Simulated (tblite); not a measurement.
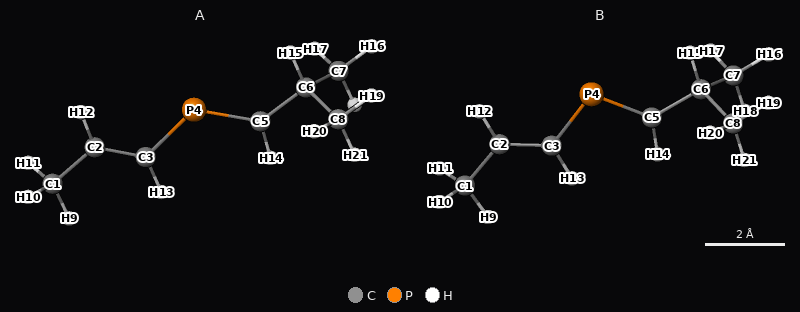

Two geometries of C7H13P, drawn at one scale. One is the start of a relaxation, the other its converged end. A ball-and-stick model, seen from a free direction.

These are results of GFN2-xTB geometry optimisation, gas phase (tblite), not measurements. 

Which geometry has the lower energy?

Structure B is the relaxed one. After 70 geometry steps the energy has fallen by 52.7 kJ/mol. The largest moves after the best rigid fit, 0.48 Å, are those of H9 and H13. By element the largest moves are H 0.48 Å, P 0.46 Å, C 0.36 Å. Among the contacts that change: P4–C5 1.722 → 1.676 Å, C3–P4 1.840 → 1.806 Å, C5–C6 1.517 → 1.494 Å, C5–H14 1.101 → 1.085 Å. Among the angles between lasting bonds that change: C3–P4–C5 120.9° → 100.4°, P4–C5–H14 114.3° → 121.5°, P4–C5–C6 128.7° → 123.0°.
